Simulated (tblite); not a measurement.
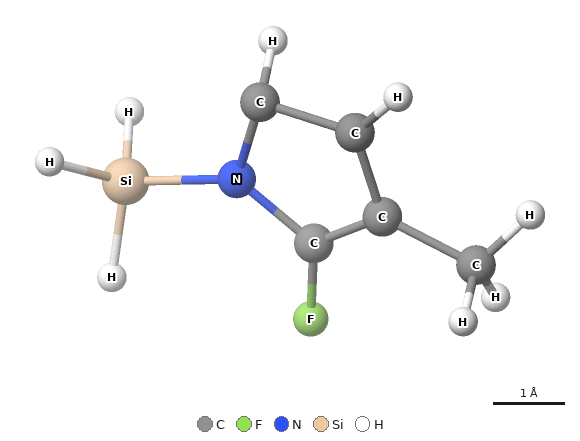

Starting structure of C$_{5}$H$_{8}$FNSi (charge +1, multiplicity 2). Style: ball-and-stick. Shown at a tilt.

Computed with GFN2-xTB geometry optimisation, gas phase (tblite).

```xyz
16

C     2.6380   -0.3553    0.2522
C     1.1942    0.0355    0.0201
C     0.1124   -0.5925    0.4375
F     0.0279   -1.7414    1.1571
N    -1.0623    0.1066    0.0173
Si   -2.7899   -0.2853    0.3160
C    -0.6817    1.2924   -0.7812
C     0.8091    1.2162   -0.7042
H     2.9026    0.0150    1.2522
H     3.2913    0.0173   -0.5470
H     2.6571   -1.4723    0.2694
H    -3.5113    0.9222    0.7200
H    -2.8254   -1.2016    1.4533
H    -3.3353   -0.8661   -0.9133
H    -0.9454    0.9887   -1.8294
H     1.5110    1.9295   -1.1313
```

### Predict the outcome.

H15 moves most after the best rigid fit: 0.90 Å. By element the largest moves are H 0.90 Å, C 0.28 Å, F 0.21 Å, N 0.09 Å, Si 0.08 Å. Some distances before and after: C2–C3 1.319 → 1.440 Å, C7–C8 1.495 → 1.374 Å, C3–N5 1.430 → 1.323 Å, N5–C7 1.479 → 1.389 Å. Bond angles that change, for instance: C8–C7–H15 105.6° → 129.4°, N5–C7–H15 103.1° → 119.8°, N5–C7–C8 100.8° → 110.8°. Over 61 geometry steps the energy falls by 2.373 eV.

History of the run:

```
step  E − E(0), eV
   0        0.0000
   1       -0.9638
   2       -1.3479
   3       -1.6122
   4       -1.7274
   5       -1.8361
   6       -1.9564
   7       -2.0399
   8       -2.1036
   9       -2.1448
  10       -2.1871
  13       -2.2725
  15       -2.3048
  18       -2.3361
  21       -2.3534
  23       -2.3589
  26       -2.3643
  29       -2.3691
  31       -2.3702
  34       -2.3713
  37       -2.3721
  40       -2.3725
  42       -2.3726
  45       -2.3727
  48       -2.3728
  50       -2.3729
  53       -2.3730
  56       -2.3732
  58       -2.3733
  61       -2.3733
```

The structure at the end:

```xyz
16

C     2.6080   -0.3760    0.2944
C     1.2488    0.0356   -0.0438
C     0.0391   -0.5643    0.4570
F    -0.0351   -1.5754    1.2761
N    -1.0417    0.0313   -0.0191
Si   -2.8030   -0.3648    0.2991
C    -0.5810    1.0434   -0.8515
C     0.7928    1.0626   -0.8814
H     2.8736   -0.0138    1.2956
H     3.3310    0.0323   -0.4076
H     2.6894   -1.4635    0.3530
H    -3.3180    0.9584    0.6312
H    -2.7156   -1.3225    1.3897
H    -3.2187   -0.8884   -0.9976
H    -1.2819    1.6750   -1.3623
H     1.4048    1.7392   -1.4441
```

After the run, drawn alike:

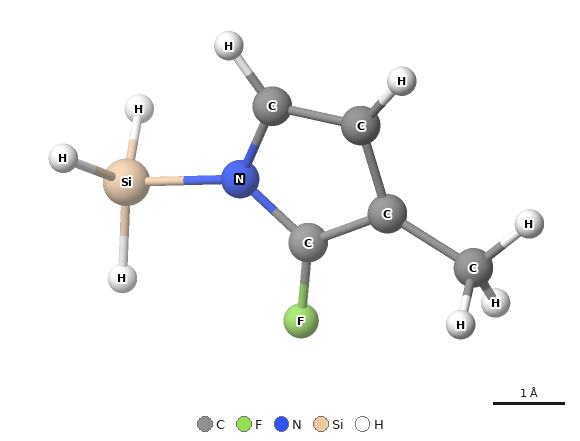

The GFN2-xTB geometry optimisation behind this (16 atoms in its input) took 0.43 s of wall time on one thread of Arm Neoverse V1, with a peak memory of 0.17 GiB. The host was shared, so the time is rough.
